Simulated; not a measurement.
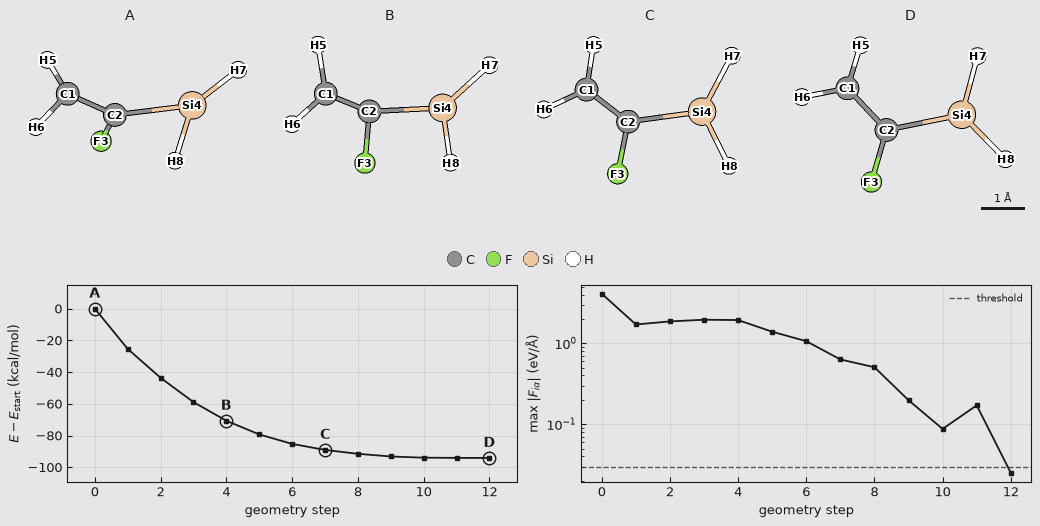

Frames of a relaxation of C₂H₄FSi (charge +1), marked on the history of the run. The picture is a ball-and-stick view, seen at a tilt.



All numbers below come from an electronic-structure code, RKS PBE-D4/def2-SVP.

The input:
```yaml
crystal:
  periodic: [false, false, false]
  atoms:
    - {symbol: C, position_ang: [-0.110775, 0.868976, -0.326279]}
    - {symbol: C, position_ang: [0.387399, -0.316881, 0.351637]}
    - {symbol: F, position_ang: [1.662914, -0.477067, 0.304706]}
    - {symbol: Si, position_ang: [-0.672776, -1.572426, 1.290134]}
    - {symbol: H, position_ang: [0.248420, 1.743179, 0.240832]}
    - {symbol: H, position_ang: [0.331780, 0.943020, -1.326828]}
    - {symbol: H, position_ang: [-1.041511, -1.870204, 2.628701]}
    - {symbol: H, position_ang: [-0.646715, -2.092024, -0.158568]}
basis:
  gaussian: {orbitals: def2-SVP}
total_charge: 1
hamiltonian: {xc: pbe, dispersion: d4}
relax: {f_tol: 0.03, max_steps: 250}
```

Launched with:
```bash
dft run in.yaml --threads 2 --pin off --events-out ev --progress --plain --max-ram 4352MiB
```

Describe the path.

Answer. The atom that moves furthest after the best rigid fit is H8 (1.55 Å). By element the largest moves are H 1.55 Å, F 1.32 Å, C 0.45 Å, Si 0.34 Å. Near-neighbour distances that change, for instance: C1–C2 1.454 → 1.366 Å, Si4–H7 1.420 → 1.490 Å, C2–Si4 1.892 → 1.832 Å, Si4–H8 1.539 → 1.490 Å. Among the angles between lasting bonds that change: C2–Si4–H8 75.4° → 121.0°, H7–Si4–H8 145.2° → 121.8°, C2–Si4–H7 138.8° → 117.2°. Among other motions, groups turn about C2–Si4 by about 95°. The energy falls by 94.1 kcal/mol in 12 geometry steps. The largest force component goes from 4.1 to 0.025 eV/Å. The run took 12 s on 2 threads of Intel Xeon Platinum 8488C, with other jobs on the host. From step 0 to 4: H5 moves most (0.65 Å), energy −70.7 kcal/mol. From step 4 to 7: H atoms move most (0.56 Å), energy −18.4 kcal/mol. From step 7 to 12: H8 moves most (0.72 Å), energy −5.05 kcal/mol.

```csv
step,"E − E(0), kcal/mol","largest force component, eV/Å"
0,0.00,4.0915
1,-25.36,1.7069
2,-43.60,1.8608
3,-58.91,1.9531
4,-70.67,1.9339
5,-79.29,1.3888
6,-85.26,1.0607
7,-89.06,0.6315
8,-91.51,0.5059
9,-93.19,0.1981
10,-93.95,0.0876
11,-94.07,0.1712
12,-94.11,0.0251
```
